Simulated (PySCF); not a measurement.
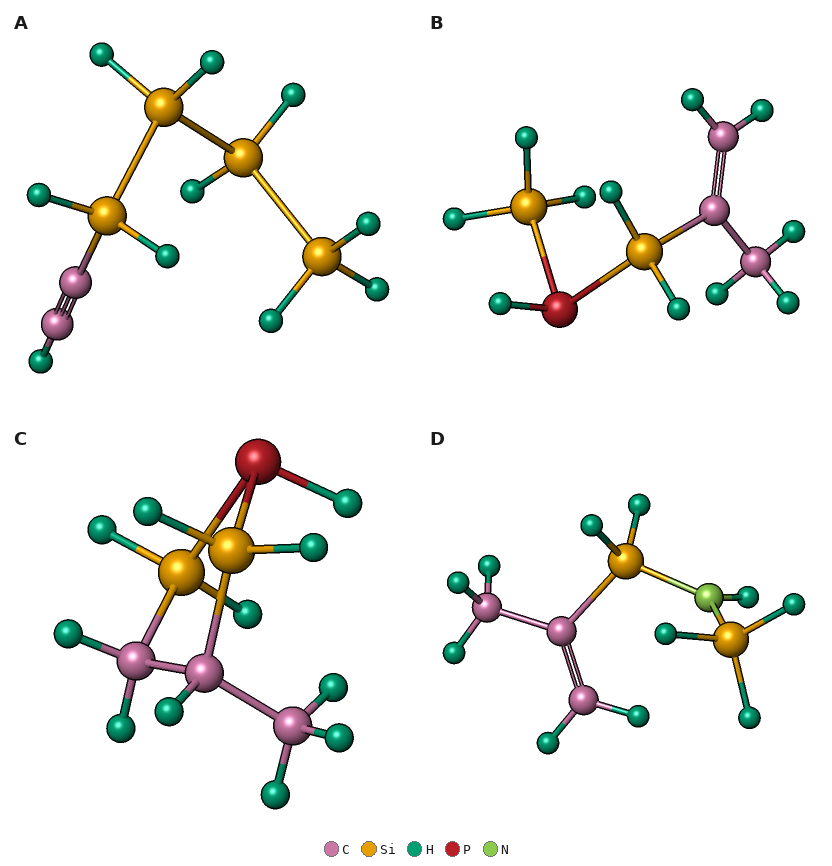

Source: calculation with PySCF.

Question: Match each picture to its SMILES.
(1) C[C@@H]1C[SiH2]P[SiH2]1
(2) C=C(C)[SiH2]P[SiH3]
(3) C=C(C)[SiH2]N[SiH3]
(4) C#C[SiH2][SiH2][SiH2][SiH3]

Answer: A is (4), B is (2), C is (1), D is (3).

Timing: 4 timed runs behind this (inputs of 16 to 17 atoms) took 84 s to 2.8 min of wall time each, on one thread (processor not recorded).
